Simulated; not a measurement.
# Geometry relaxation, with input and output: C$_{2}$H$_{6}$AlCl

C$_{2}$H$_{6}$AlCl, computed with B3LYP/def2-SVP, RKS.

The geometry comes from this level: PBE0-D4/def2-TZVP. Figures and captions count atoms from 1; the log counts them from 0 in places.

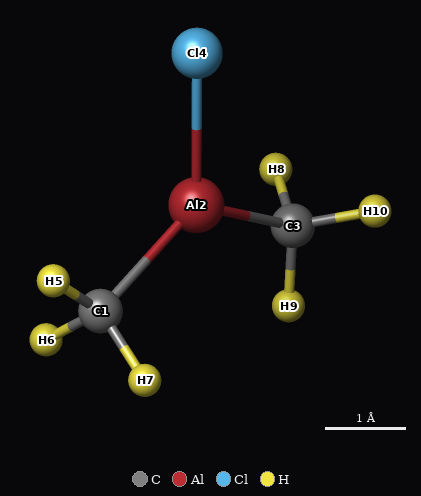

**Figure 1.** The input geometry (ball-and-stick view, seen at a tilt; atoms are numbered from 1 in the order of the input). Sticks mark near contacts.

Summary

| quantity | value |
| --- | --- |
| outcome | converged |
| total energy | −782.299436 hartree |
| basis functions | 94 |
| largest force | 0.013 eV/Å |
| SCF solution under orbital rotations | stable |
| dipole moment | 1.97 D |
| hardware | 1 thread of Arm Neoverse V2, 24 GiB of memory available, shared host |
| wall time | 15 s |
| peak memory | 0.18 GiB |

Input file
```yaml
crystal:
  periodic: [false, false, false]
  atoms:
    - {symbol: C, position_ang: [-0.517700, 1.358200, -0.989200]}
    - {symbol: Al, position_ang: [-0.252300, -0.446600, -0.322400]}
    - {symbol: C, position_ang: [0.742200, -0.932200, 1.273500]}
    - {symbol: Cl, position_ang: [-1.112300, -2.038200, -1.415400]}
    - {symbol: H, position_ang: [-1.121400, 1.383800, -1.898300]}
    - {symbol: H, position_ang: [-1.010200, 1.981400, -0.235400]}
    - {symbol: H, position_ang: [0.443800, 1.835600, -1.206000]}
    - {symbol: H, position_ang: [0.102400, -1.471200, 1.979300]}
    - {symbol: H, position_ang: [1.158700, -0.063300, 1.788800]}
    - {symbol: H, position_ang: [1.566900, -1.607500, 1.025200]}
basis:
  gaussian: {orbitals: def2-SVP}
hamiltonian: {xc: {name: B3LYP}}
relax: {}
```

Command:
```bash
dft run input.yaml --threads 1 --pin off --max-ram 3480MiB --events-out events.jsonl --progress --plain --runs-dir runs
```

What the program printed
```
The last accepted step is kept in runs//last_step.txt (removed where the run ends without a failure and the disk answers)
Functional definition: B3LYP
  name "B3LYP"
  parameter a0 = 0.2
  parameter ax = 0.72
  parameter ac = 0.81
  exchange = (1 - a0 - ax)*slater_x + ax*b88_x + a0*exact_x
  correlation = (1 - ac)*vwn_rpa_c + ac*lyp_c
992 factors; integrals over basis functions are off by at most 3.0e-4 eV
mean field evaluation 1: about -21276.4618 eV, gradient 6.7e1 eV
mean field evaluation 2: about -21271.0654 eV, gradient 7.6e1 eV
mean field evaluation 4: about -21287.4090 eV, gradient 2.7e0 eV
mean field evaluation 8: about -21287.4378 eV, gradient 7.7e-2 eV
mean field -21287.43779053 eV, -782.2989096583 hartree, gradient 1.2e-5 eV, S^2 0.000000; 0 other end points of the search recorded, 0 dependent functions left out
the calculation of the forces begins
reference -21287.43803660 eV, -782.2989187015 hartree; 24, 24 occupied and 70, 70 virtual orbitals, 992 factors
relax step   1: F+E_penalty+E_count = -21287.43779053 eV  Δ(F+E_penalty+E_count) = +0.000e0 eV  max|allowed force component| = 2.782e-1 eV/Å  Δτ_max = 0.0000 Å  (26 SCF iters, accepted)
these checks for a lower state are left out or cut short: starts, cluster_reference, orbital_swaps, neighbouring_geometries, increment
992 factors; integrals over basis functions are off by at most 3.1e-4 eV
mean field evaluation 16: about -21287.4379 eV, gradient 1.1e0 eV
mean field -21287.45080754 eV, -782.2993880248 hartree, gradient 7.0e-5 eV, S^2 0.000000; 0 other end points of the search recorded, 0 dependent functions left out
the calculation of the forces begins
reference -21287.45105402 eV, -782.2993970828 hartree; 24, 24 occupied and 70, 70 virtual orbitals, 992 factors
relax step   2: F+E_penalty+E_count = -21287.45080754 eV  Δ(F+E_penalty+E_count) = -1.302e-2 eV  max|allowed force component| = 7.613e-2 eV/Å  Δτ_max = 0.0236 Å  (26 SCF iters, accepted)
these checks for a lower state are left out or cut short: starts, cluster_reference, orbital_swaps, neighbouring_geometries, increment
992 factors; integrals over basis functions are off by at most 3.1e-4 eV
mean field -21287.45187185 eV, -782.2994271373 hartree, gradient 2.2e-5 eV, S^2 0.000000; 0 other end points of the search recorded, 0 dependent functions left out
the calculation of the forces begins
reference -21287.45211855 eV, -782.2994362034 hartree; 24, 24 occupied and 70, 70 virtual orbitals, 992 factors
relax step   3: F+E_penalty+E_count = -21287.45187185 eV  Δ(F+E_penalty+E_count) = -1.064e-3 eV  max|allowed force component| = 9.045e-3 eV/Å  Δτ_max = 0.0101 Å  (22 SCF iters, accepted)
992 factors; integrals over basis functions are off by at most 3.1e-4 eV
mean field evaluation 32: about -21287.4222 eV, gradient 2.7e0 eV
```

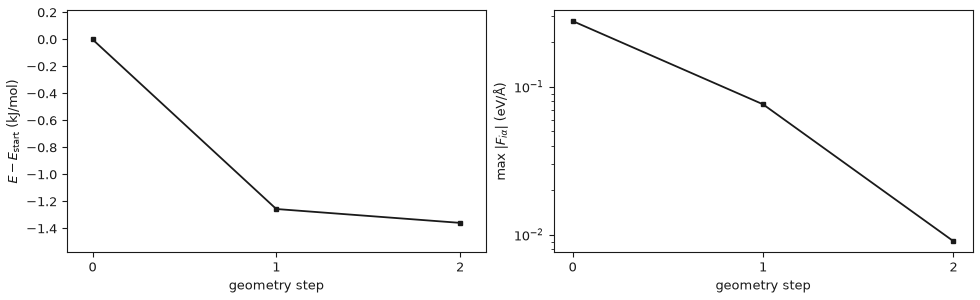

**Figure 2.** Progress of the relaxation, step by step (the first geometry is step 0 here and step 1 in the log).

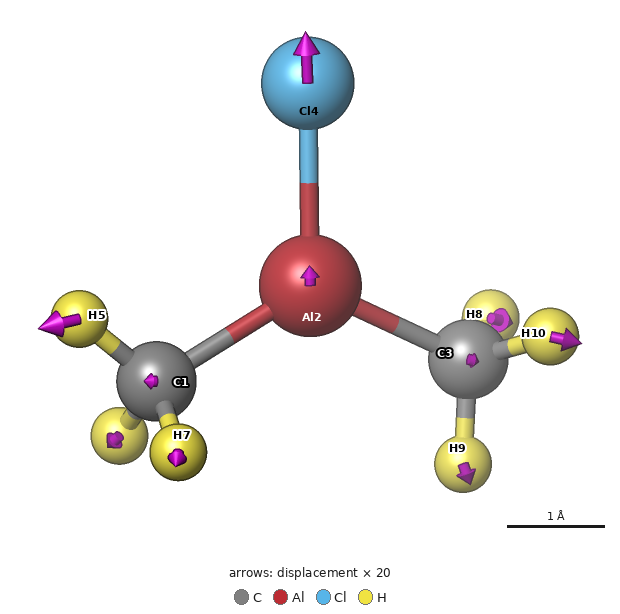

**Figure 3.** The starting structure with the displacements as pink arrows, magnified 20 times (ball-and-stick view, seen at a tilt). The two geometries are laid on each other by the best rigid fit. The largest move after the best rigid fit is that of Cl4, 0.028 Å. By element the largest moves are Cl 0.028 Å, H 0.024 Å, Al 0.011 Å, C 0.007 Å. Among the contacts that change: Al2–Cl4 2.114 → 2.130 Å, Al2–C3 1.942 → 1.953 Å, C1–H6 1.095 → 1.105 Å, C1–H5 1.092 → 1.101 Å. The energy falls by 1.36 kJ/mol in 2 geometry steps. The largest force component goes from 0.28 to 0.009 eV/Å. (Atoms are counted from 1 in the order of the input.)

```
mean field -21287.45187185 eV, -782.2994271373 hartree, gradient 2.2e-5 eV, S^2 0.000000; 1 other end points of the search recorded, 0 dependent functions left out
the calculation of the forces begins
reference -21287.45211855 eV, -782.2994362034 hartree; 24, 24 occupied and 70, 70 virtual orbitals, 992 factors
Total energy: -21287.45211855 eV, -782.2994362034 hartree
Atom 0 at    -0.520757     1.362573    -0.994276 Å, force     0.000438     0.002119     0.000403 eV/Å
Atom 1 at    -0.256858    -0.454529    -0.328180 Å, force    -0.005721    -0.009045    -0.007512 eV/Å
Atom 2 at     0.745216    -0.934817     1.278446 Å, force     0.001817    -0.000356     0.002757 eV/Å
Atom 3 at    -1.123795    -2.058355    -1.430312 Å, force     0.000139     0.000225     0.000137 eV/Å
Atom 4 at    -1.128356     1.402106    -1.911851 Å, force     0.002125    -0.002231     0.003582 eV/Å
Atom 5 at    -1.015006     1.989900    -0.230927 Å, force     0.000520     0.001771    -0.000134 eV/Å
Atom 6 at     0.450778     1.842954    -1.208890 Å, force    -0.000072     0.001731     0.000351 eV/Å
Atom 7 at     0.104000    -1.477297     1.995290 Å, force     0.000398     0.002640    -0.002107 eV/Å
Atom 8 at     1.165064    -0.057384     1.797076 Å, force     0.002163     0.000352     0.003271 eV/Å
Atom 9 at     1.579814    -1.615150     1.033722 Å, force    -0.001808     0.002795    -0.000748 eV/Å
Dipole moment:     0.168058     0.306093     0.214111 e Å
```

Trajectory as extended XYZ (Å, eV, eV/Å), 3 frames, from step=1 to step=3
```
10
Properties=species:S:1:pos:R:3:forces:R:3 step=1 energy=-21287.43779
C    -0.5177    1.3582   -0.9892    0.0248  -0.1838   0.0646
Al   -0.2523   -0.4466   -0.3224    0.0322   0.0565   0.0411
C     0.7422   -0.9322    1.2735   -0.0971   0.0841  -0.1563
Cl   -1.1123   -2.0382   -1.4154   -0.1171  -0.2110  -0.1497
H    -1.1214    1.3838   -1.8983   -0.1782   0.0256  -0.2713
H    -1.0102    1.9814   -0.2354   -0.1454   0.1899   0.2167
H     0.4438    1.8356   -1.2060    0.2782   0.1461  -0.0664
H     0.1024   -1.4712    1.9793   -0.1797  -0.1557   0.2139
H     1.1587   -0.0633    1.7888    0.1345   0.2454   0.1710
H     1.5669   -1.6075    1.0252    0.2478  -0.1970  -0.0635
10
Properties=species:S:1:pos:R:3:forces:R:3 step=2 energy=-21287.45081
C    -0.5188    1.3604   -0.9910   -0.0035  -0.0481   0.0021
Al   -0.2560   -0.4535   -0.3271   -0.0046  -0.0035  -0.0064
C     0.7443   -0.9317    1.2766   -0.0257   0.0086  -0.0395
Cl   -1.1226   -2.0545   -1.4289   -0.0150  -0.0302  -0.0188
H    -1.1255    1.3943   -1.9062   -0.0462   0.0161  -0.0718
H    -1.0128    1.9868   -0.2307   -0.0395   0.0510   0.0593
H     0.4498    1.8401   -1.2068    0.0761   0.0393  -0.0179
H     0.1025   -1.4735    1.9891   -0.0442  -0.0447   0.0632
H     1.1638   -0.0575    1.7955    0.0328   0.0673   0.0405
H     1.5754   -1.6108    1.0295    0.0698  -0.0557  -0.0107
10
Properties=species:S:1:pos:R:3:forces:R:3 step=3 energy=-21287.45187
C    -0.5208    1.3626   -0.9943    0.0004   0.0021   0.0004
Al   -0.2569   -0.4545   -0.3282   -0.0057  -0.0090  -0.0075
C     0.7452   -0.9348    1.2784    0.0018  -0.0004   0.0028
Cl   -1.1238   -2.0584   -1.4303    0.0001   0.0002   0.0001
H    -1.1284    1.4021   -1.9119    0.0021  -0.0022   0.0036
H    -1.0150    1.9899   -0.2309    0.0005   0.0018  -0.0001
H     0.4508    1.8430   -1.2089   -0.0001   0.0017   0.0004
H     0.1040   -1.4773    1.9953    0.0004   0.0026  -0.0021
H     1.1651   -0.0574    1.7971    0.0022   0.0004   0.0033
H     1.5798   -1.6152    1.0337   -0.0018   0.0028  -0.0007
```

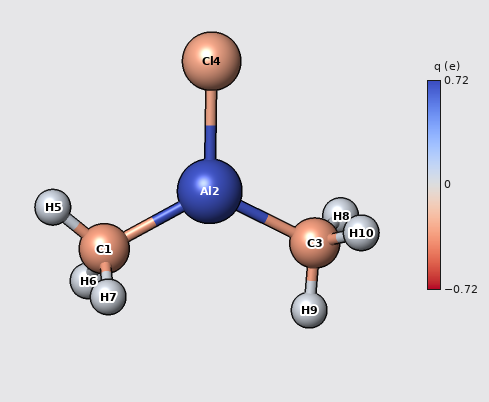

**Figure 4.** Mulliken charges, as the colour of each atom (ball-and-stick view, seen at a tilt; atoms are numbered from 1 in the order of the input). By element: C −0.33, Al +0.69, Cl −0.30 and H +0.04 to +0.05 e.
